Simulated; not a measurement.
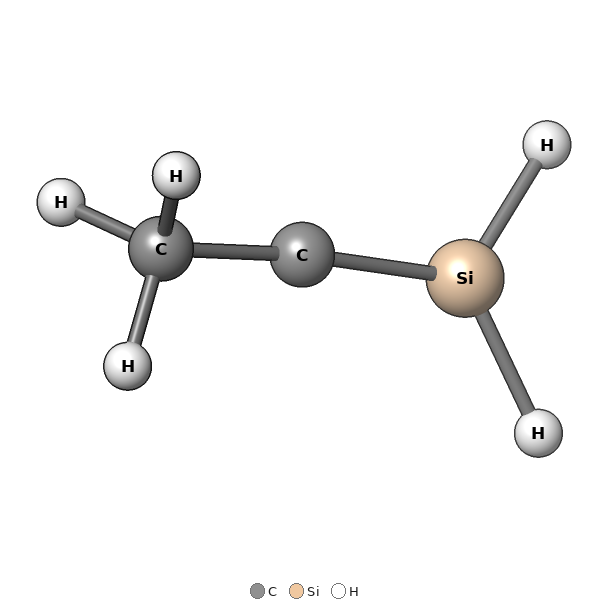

A ball-and-stick model of a molecule.

Charge 0, doublet. The computed structure is the end point of a PBE0-D4/def2-TZVP optimisation. No frequency run is at hand to confirm it as a minimum.

> Which formula does it have?

C2H5Si, 8 atoms: 2 carbon, 5 hydrogen and 1 silicon.

> How many bonds of each kind are drawn?

3 C–H, 2 Si–H, 1 C–C, 1 C–Si.

> Name functional groups in it.

Among them: Si–H bond.

Cost: the PBE0-D4/def2-TZVP relaxation behind this (8 atoms in its input) took 43 s on 2 threads of Arm Neoverse V2. The host was shared, and the program was a development build.
